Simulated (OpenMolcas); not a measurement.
Run report: SOF2 (charge +1), single-point calculation

System: SOF2, charge +1, multiplicity 2.
Method: FCI/STO-3G, ROHF (OpenMolcas 26.06).

The geometry is that of the parent species in another charge or spin state. The geometry comes from this level: PBE0-D4/def2-TZVP.

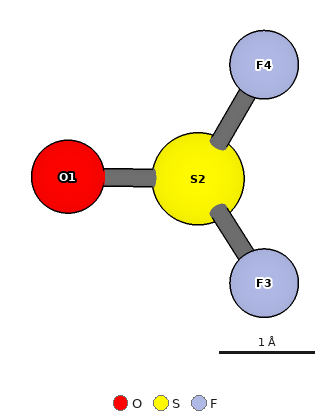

Fig. 1: The structure as given in the input (ball-and-stick view, seen at a tilt; atoms are numbered from 1 in the order of the input).

Input
```
>>> EXPORT MOLCAS_PRINT=2

&gateway
  baslib
  $CurrDir
  coord
  geom.xyz
  basis
  STO-3G
  group
  NoSym

&seward

&rasscf
  fileorb
  $CurrDir/step1.RasOrb
  spin
  2
  nactel
  25 0 0
  inactive
  8
  ras2
  16
  ciroot
  3 3 1
  orblisting
  Nothing
  cionly
```

File geom.xyz
```
4

O      0.932400     0.066600    -1.017800
S     -0.151300    -0.426200    -0.245700
F     -1.124400     0.804200     0.000400
F      0.343300    -0.444600     1.263100
```

Machine: 1 thread of Arm Neoverse V1, 24 GiB of memory available, shared host.

Run as:
```bash
export MOLCAS_MEM=1860
pymolcas step2.inp > step2.log
```

Output
```
--- Start Module: gateway ---

                                              &GATEWAY

                       available to each process: 1.9 GB of memory, 1 thread

 Basis Set     1 Label: O.STO-3G
 Basis set is read from library:.
 basistype.tbl is not found

 Basis Set     2 Label: S.STO-3G
 Basis set is read from library:.
 basistype.tbl is not found

 Basis Set     3 Label: F.STO-3G
 Basis set is read from library:.
 basistype.tbl is not found

++    Symmetry information:
      ---------------------

                    Character Table for C1

                             E
                    a        1  x, y, xy, Rz, z, xz, Ry, yz, Rx, I
--

++    Basis set information:
      ----------------------

      Basis set label: O.STO-3G.........

      Electronic valence basis set:
      ------------------
      Associated Effective Charge   8.000000 au
      Associated Actual Charge      8.000000 au
      Nuclear Model: Point charge

      Shell  nPrim  nBasis  Cartesian Spherical Contaminant
         s       6       2        X
         p       3       1        X

      Basis set label: S.STO-3G.........

      Electronic valence basis set:
      ------------------
      Associated Effective Charge  16.000000 au
      Associated Actual Charge     16.000000 au
      Nuclear Model: Point charge

      Shell  nPrim  nBasis  Cartesian Spherical Contaminant
         s       9       3        X
         p       6       2        X

      Basis set label: F.STO-3G.........

      Electronic valence basis set:
      ------------------
      Associated Effective Charge   9.000000 au
      Associated Actual Charge      9.000000 au
      Nuclear Model: Point charge

      Shell  nPrim  nBasis  Cartesian Spherical Contaminant
         s       6       2        X
         p       3       1        X
--

++    Molecular structure info:
      -------------------------

                    ************************************************
                    **** Cartesian Coordinates / bohr, angstrom ****
                    ************************************************

     Center  Label                x              y              z                     x              y              z
        1      O1               1.761981       0.125856      -1.923363              0.932400       0.066600      -1.017800
        2      S2              -0.285916      -0.805401      -0.464306             -0.151300      -0.426200      -0.245700
        3      F3              -2.124808       1.519718       0.000756             -1.124400       0.804200       0.000400
        4      F4               0.648743      -0.840172       2.386913              0.343300      -0.444600       1.263100

                    ***************************************
                    *    InterNuclear Distances / bohr    *
                    ***************************************

               1 O1            2 S2            3 F3            4 F4
    1 O1       0.000000
    2 S2       2.681411        0.000000
    3 F3       4.555460        3.000664        0.000000
    4 F4       4.555325        3.000707        4.353781        0.000000

                    *******************************************
                    *    InterNuclear Distances / angstrom    *
                    *******************************************

               1 O1            2 S2            3 F3            4 F4
    1 O1       0.000000
    2 S2       1.418942        0.000000
    3 F3       2.410645        1.587883        0.000000
    4 F4       2.410574        1.587906        2.303922        0.000000
--

            Nuclear Potential Energy            193.92951709 au

--- Stop Module: gateway /rc=_RC_ALL_IS_WELL_ ---

--- Start Module: seward ---

                                              &SEWARD

                       available to each process: 1.9 GB of memory, 1 thread

               SEWARD will generate:
                  Multipole Moment integrals up to order  2
                  Kinetic Energy integrals
                  Nuclear Attraction integrals (point charge)
                  One-Electron Hamiltonian integrals
                  Velocity integrals
                  Orbital angular momentum around ( -0.1047  -0.1259  -0.0029 )
                  Velocity quadrupole around ( -0.1047  -0.1259  -0.0029 )
                  Two-Electron Repulsion integrals

                   Integrals are discarded if absolute value <: 1.00E-14
                   Integral cutoff threshold is set to       <: 1.00E-16

            Nuclear Potential Energy            193.92951709 au

      Basis set specifications :
      Symmetry species         a
      Basis functions           24

--- Stop Module: seward /rc=_RC_ALL_IS_WELL_ ---

--- Start Module: rasscf ---

                                              &RASSCF

                       available to each process: 1.9 GB of memory, 1 thread

      Header of the ONEINT file:
      --------------------------

      OrdInt status: non-squared

      Cartesian coordinates in angstrom:
      -----------------------------------------------------
      No.  Label        X            Y            Z
      -----------------------------------------------------
       1   O1         0.93240000   0.06660000  -1.01780000
       2   S2        -0.15130000  -0.42620000  -0.24570000
       3   F3        -1.12440000   0.80420000   0.00040000
       4   F4         0.34330000  -0.44460000   1.26310000
      -----------------------------------------------------
      Nuclear repulsion energy =  193.92951709

++    Wave function specifications:
      -----------------------------

      Number of closed shell electrons          16
      Number of electrons in active shells      25
      Max number of holes in RAS1 space          0
      Max nr of electrons in RAS3 space          0
      Number of inactive orbitals                8
      Number of active orbitals                 16
      Number of secondary orbitals               0
      Spin quantum number                      0.5
      State symmetry                             1
--

++    Orbital specifications:
      -----------------------

      Symmetry species                           1
                                                 a
      Frozen orbitals                            0
      Inactive orbitals                          8
      Active orbitals                           16
      RAS1 orbitals                              0
      RAS2 orbitals                             16
      RAS3 orbitals                              0
      Secondary orbitals                         0
      Deleted orbitals                           0
      Number of basis functions                 24
--

++    CI expansion specifications:
      ----------------------------

      Number of CSFs                        495040
      Number of determinants               1019200
      Number of root(s) required                 3
      Root chosen for geometry opt.              3
      CI roots used                              1     2     3
      weights                                0.333 0.333 0.333
      highest root included in the CI            3
      max. size of the explicit Hamiltonian    200
--

++    Optimization specifications:
      ----------------------------

      RASSCF algorithm: Conventional
      Maximum number of macro iterations       200
      Maximum number of SX iterations          100
      Threshold for RASSCF energy            1.000E-08
      Threshold for max MO rotation          1.000E-01
      Threshold for max BLB element          1.000E-04
      Level shift parameter                  5.000E-01
      Make Quasi-Newton update
--

      The MO-coefficients are taken from the file:
      step1.RasOrb
      Title: RASSCF canonical orbitals for CASPT2

      Total molecular charge    1.00

      ************************************************************************************************************************
      *                                            Wave function control section                                             *
      ************************************************************************************************************************

                                         CASCI only, no orbital optimization will be done.
                                         -------------------------------------------------

          iter iter root      energy       change     param      element    value   shift minimum  type update hh:mm:ss
 Nr of preliminary CI iterations:  24
        1   1    0    0  -662.73155295    0.00E+00   0.00E+00    8  23 1  5.76E-03*  0.00   0.00    SX    NO    0:27:11

      ************************************************************************************************************************
                                                      Wave function printout:
                       occupation of active orbitals, and spin coupling of open shells (u,d: Spin up or down)
      ************************************************************************************************************************

      Note: transformation to natural orbitals
      has been made, which may change the order of the CSFs.

      printout of CI-coefficients larger than  0.05 for root  1
      energy=    -662.775059
      conf/sym  1111111111111111     Coeff  Weight
             1  222222222222u000  -0.90423 0.81764
             3  2222222222u22000   0.17205 0.02960
            12  2222222222ud2u00  -0.07341 0.00539
            14  22222222u22d2u00   0.05344 0.00286
            21  22222222222uud00  -0.06255 0.00391
            25  2222222222uu2d00  -0.07117 0.00506
            35  222222222220u200  -0.05720 0.00327
            71  22222222222200u0  -0.05623 0.00316
            73  2222222222u2d0u0   0.08378 0.00702
            75  22222222u222d0u0  -0.05057 0.00256
           193  22222222u22duud0   0.05724 0.00328
           285  222222222220u020  -0.06092 0.00371
         10423  2222u2222222ud00  -0.06276 0.00394

      printout of CI-coefficients larger than  0.05 for root  2
      energy=    -662.734928
      conf/sym  1111111111111111     Coeff  Weight
             2  22222222222u2000  -0.80858 0.65380
             4  222222222u222000   0.35387 0.12523
            11  2222222222202u00   0.05003 0.00250
            72  22222222222ud0u0  -0.08398 0.00705
            79  22222222u22d20u0  -0.06278 0.00394
           176  22222222222uu0d0  -0.10113 0.01023
           178  222222222u22u0d0   0.05836 0.00341
          2353  2222222u22222000  -0.08364 0.00699
         10417  2222u22222222000  -0.25923 0.06720
         10424  2222u222222u2d00  -0.07246 0.00525
         45027  22220222222u2200  -0.05969 0.00356

      printout of CI-coefficients larger than  0.05 for root  3
      energy=    -662.684672
      conf/sym  1111111111111111     Coeff  Weight
             1  222222222222u000  -0.20187 0.04075
             3  2222222222u22000  -0.69884 0.48837
             5  22222222u2222000  -0.21704 0.04711
            12  2222222222ud2u00   0.13668 0.01868
            25  2222222222uu2d00   0.23089 0.05331
            28  222222222uu22d00   0.05162 0.00266
            73  2222222222u2d0u0  -0.14848 0.02205
           177  2222222222u2u0d0  -0.24308 0.05909
           184  22222222u2u220d0   0.06734 0.00453
          2354  2222222u2222du00  -0.09251 0.00856
          2359  2222222u2222ud00  -0.10159 0.01032
          2363  2222222uu2222d00  -0.06706 0.00450
          2390  2222222u222d20u0   0.09948 0.00990
          2460  2222222u222u20d0   0.13126 0.01723
          5043  222222u2222d2u00   0.05180 0.00268
          5048  222222u2222u2d00   0.06441 0.00415
          5147  222222u22222u0d0  -0.05470 0.00299
          5939  222222u222u2200d  -0.07229 0.00523
          7729  22222u2222222000   0.14788 0.02187
          7731  22222u22222d2u00  -0.06555 0.00430
          7736  22222u22222u2d00  -0.09500 0.00903
          7765  22222u222222d0u0   0.06573 0.00432
          7835  22222u222222u0d0   0.09856 0.00971
         10420  2222u22222d22u00   0.05582 0.00312
         10425  2222u22222u22d00  -0.07915 0.00626
         13105  222u222222222000   0.06667 0.00444

      Natural orbitals and occupation numbers for root  1
      sym 1:   1.999045   1.999094   1.997793   1.989603   1.975769   1.994278   1.992999   1.993640   1.964170   1.991437
               1.939031   1.919154   1.026086   0.092407   0.081986   0.043509

      Natural orbitals and occupation numbers for root  2
      sym 1:   1.999125   1.998852   1.997671   1.991568   1.988766   1.997169   1.992377   1.995007   1.918085   1.934189
               1.971085   1.016329   1.987524   0.090968   0.080707   0.040579

      Natural orbitals and occupation numbers for root  3
      sym 1:   1.999328   1.999248   1.995780   1.991672   1.964566   1.955401   1.992034   1.905314   1.969816   1.990775
               1.148251   1.884368   1.862249   0.158548   0.137738   0.044913

      ************************************************************************************************************************
      *                                                    Final results                                                     *
      ************************************************************************************************************************

++    Final optimization conditions:
      ------------------------------

      Average CI energy                            -662.73155295
      RASSCF energy for state  3                   -662.68467212
      Super-CI energy                                 0.00000000
      RASSCF energy change                            0.00000000
      Max change in MO coefficients               0.000E+00
      Max non-diagonal density matrix element     0.000E+00
      Maximum BLB matrix element                  5.764E-03
      (orbital pair   8,  23 in symmetry   1)
      Norm of electronic gradient            1.650E-02
--

      Final state energy(ies):
      ------------------------

::    RASSCF root number  1 Total energy:   -662.77505905
::    RASSCF root number  2 Total energy:   -662.73492769
::    RASSCF root number  3 Total energy:   -662.68467212
      Von Neumann Entropy (Root   1) =  1.18172

      Mulliken population analysis for root number:  1
      -----------------------------------------------

++    Molecular charges:
      ------------------

      Mulliken charges per centre
      ---------------------------

                O1      S2      F3      F4
      Total    8.1138 14.8295  9.0284  9.0284

      N-E     -0.1138  1.1705 -0.0284 -0.0284

      Total electronic charge=   41.000000

      Total            charge=    1.000000
--

      Expectation values of various properties for root number:  1
      -----------------------------------------------------------

++    Molecular properties:
      ---------------------

      Charge (e):
                      =    1.0000
      Dipole Moment (debye):
      Origin of the operator (angstrom)=   -0.0554   -0.0666   -0.0015
                   X= -3.7574E-01               Y= -1.0531E+00               Z= -6.0503E-01           Total=  1.2713E+00
      Center of Charge (angstrom)
                     X=   -0.13363756               Y=   -0.28589688               Z=   -0.12748390
      Quadrupole Moment (debye*angstrom):
      Origin of the operator (angstrom)=   -0.0554   -0.0666   -0.0015
                  XX= -2.1871E+01              XY= -2.8464E-01              XZ=  5.7325E-01              YY= -2.1074E+01
                  YZ=  3.9182E-01              ZZ= -2.1414E+01
      In traceless form (debye*angstrom)
                  XX= -6.2688E-01              XY= -4.2696E-01              XZ=  8.5987E-01              YY=  5.6863E-01
                  YZ=  5.8773E-01              ZZ=  5.8251E-02
--

      Mulliken spin population analysis for root number:  1
      ---------------------------------------------------

++    Molecular charges:
      ------------------

      Mulliken spin population per centre
      ---------------------------

                O1      S2      F3      F4
      Total    0.7794 -0.0034  0.1120  0.1120

      Total electronic spin=    1.000000
--

      Von Neumann Entropy (Root   2) =  1.16269

      Mulliken population analysis for root number:  2
      -----------------------------------------------

++    Molecular charges:
      ------------------

      Mulliken charges per centre
      ---------------------------

                O1      S2      F3      F4
      Total    8.1066 14.8561  9.0187  9.0187

      N-E     -0.1066  1.1439 -0.0187 -0.0187

      Total electronic charge=   41.000000

      Total            charge=    1.000000
--

      Expectation values of various properties for root number:  2
      -----------------------------------------------------------

++    Molecular properties:
      ---------------------

      Charge (e):
                      =    1.0000
      Dipole Moment (debye):
      Origin of the operator (angstrom)=   -0.0554   -0.0666   -0.0015
                   X= -1.5464E-01               Y= -7.5954E-01               Z= -5.7172E-01           Total=  9.6316E-01
      Center of Charge (angstrom)
                     X=   -0.08760677               Y=   -0.22478107               Z=   -0.12054951
      Quadrupole Moment (debye*angstrom):
      Origin of the operator (angstrom)=   -0.0554   -0.0666   -0.0015
                  XX= -2.1651E+01              XY= -9.1205E-01              XZ=  5.6438E-01              YY= -2.1543E+01
                  YZ= -8.1549E-02              ZZ= -2.1125E+01
      In traceless form (debye*angstrom)
                  XX= -3.1643E-01              XY= -1.3681E+00              XZ=  8.4657E-01              YY= -1.5521E-01
                  YZ= -1.2232E-01              ZZ=  4.7164E-01
--

      Mulliken spin population analysis for root number:  2
      ---------------------------------------------------

++    Molecular charges:
      ------------------

      Mulliken spin population per centre
      ---------------------------

                O1      S2      F3      F4
      Total    0.8930 -0.1332  0.1201  0.1201

      Total electronic spin=    1.000000
--

      Von Neumann Entropy (Root   3) =  1.48301

      Mulliken population analysis for root number:  3
      -----------------------------------------------

++    Molecular charges:
      ------------------

      Mulliken charges per centre
      ---------------------------

                O1      S2      F3      F4
      Total    8.2063 14.8781  8.9578  8.9578

      N-E     -0.2063  1.1219  0.0422  0.0422

      Total electronic charge=   41.000000

      Total            charge=    1.000000
--

      Expectation values of various properties for root number:  3
      -----------------------------------------------------------

++    Molecular properties:
      ---------------------

      Charge (e):
                      =    1.0000
      Dipole Moment (debye):
      Origin of the operator (angstrom)=   -0.0554   -0.0666   -0.0015
                   X= -8.6668E-01               Y= -9.1318E-01               Z=  1.0462E-01           Total=  1.2633E+00
      Center of Charge (angstrom)
                     X=   -0.23584945               Y=   -0.25676741               Z=    0.02026122
      Quadrupole Moment (debye*angstrom):
      Origin of the operator (angstrom)=   -0.0554   -0.0666   -0.0015
                  XX= -2.1617E+01              XY= -8.1315E-01              XZ=  7.7545E-01              YY= -2.1055E+01
                  YZ=  1.5702E-01              ZZ= -2.1003E+01
      In traceless form (debye*angstrom)
                  XX= -5.8793E-01              XY= -1.2197E+00              XZ=  1.1632E+00              YY=  2.5530E-01
                  YZ=  2.3554E-01              ZZ=  3.3263E-01
--

      Mulliken spin population analysis for root number:  3
      ---------------------------------------------------

++    Molecular charges:
      ------------------

      Mulliken spin population per centre
      ---------------------------

                O1      S2      F3      F4
      Total    0.2662  0.0734  0.3301  0.3303

      Total electronic spin=    1.000000
--

      Average orbitals are written to the RASORB file
      Natural orbitals for root   1 are written to the RASORB.1 file
      Natural orbitals for root   2 are written to the RASORB.2 file
      Natural orbitals for root   3 are written to the RASORB.3 file
      Spin density orbitals for root   1 are written to the SPDORB.1 file
      Spin density orbitals for root   2 are written to the SPDORB.2 file
      Spin density orbitals for root   3 are written to the SPDORB.3 file

--- Stop Module: rasscf /rc=_RC_ALL_IS_WELL_ ---
           step2.SpdOrb.1 step2.SpdOrb.2 step2.SpdOrb.3 xmldump
--- Module rasscf spent 29 minutes 35 seconds ---

.##################.
.# Happy landing! #.
.##################.

    Timing: Wall=1776.08 User=1763.66 System=12.06
```

Summary

```csv
quantity,value
outcome,converged
total energy,−662.775059 hartree
basis functions,24
wall time,30 min
peak memory,0.37 GiB
```
